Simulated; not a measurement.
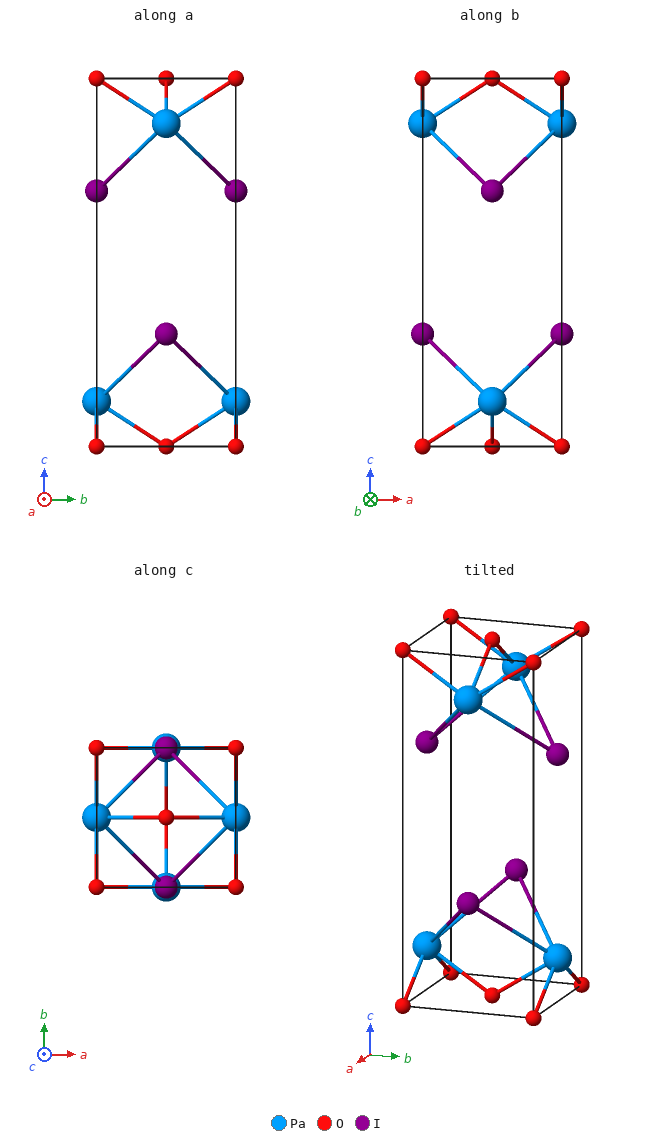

Crystal structure, ball-and-stick style, seen along the a axis, along the b axis, along the c axis and slightly off an axis. The wireframe shows the conventional unit cell.

Lattice parameters: a = 3.936 Å, b = 3.936 Å, c = 10.396 Å, α = 90.00°, β = 90.00°, γ = 90.00°.

Question: Give the atomic positions as a table of Wyckoff sites, with free fractional coordinates to two decimals.

Answer: Space group P4/nmm:1 (No. 129).
```tsv
atom	site	x	y	z
Pa	2c	0.50	0.00	0.12
O	2a	0.00	0.00	0.00
I	2c	0.50	0.00	0.69
```

Origin of the cell: a structure type filled with these elements by a generator (whether the compound takes this form wasn't checked). It was relaxed at fixed volume with DFT PBE, scalar-relativistic, plane waves, PAW.

Run time: the PBE fixed-volume relaxation behind this (6 atoms in its input) took 3.1 min of wall time on 4 threads (processor not recorded). The program was a development build.
